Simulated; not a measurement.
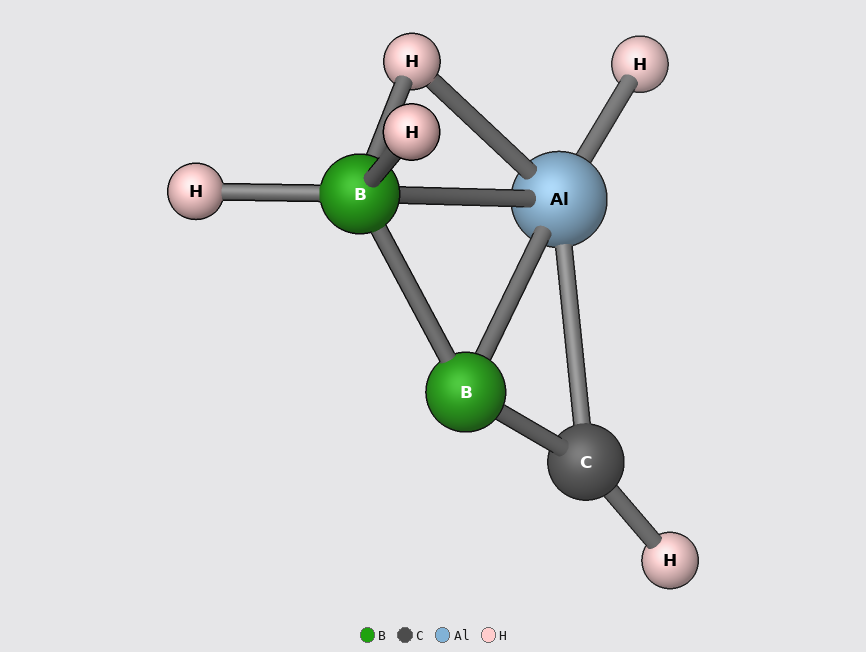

The computed structure is the end point of a PBE0-D4/def2-TZVP optimisation. No frequency run is at hand to confirm it as a minimum. Method: RKS PBE0-D4/def2-TZVPP.

Predict the main results.

The species is CH₅AlB₂.
- HOMO energy (Kohn–Sham orbital): −7.34 eV
- LUMO energy (Kohn–Sham orbital): −1.52 eV
- HOMO–LUMO gap: 5.82 eV
- dispersion correction: −13.8 kJ/mol

Time and hardware: the PBE0-D4/def2-TZVPP run behind this (9 atoms in its input) took 3.3 s of wall time on 2 threads of Intel Xeon Platinum 8259CL. The host was shared with other jobs. The program was a development build.
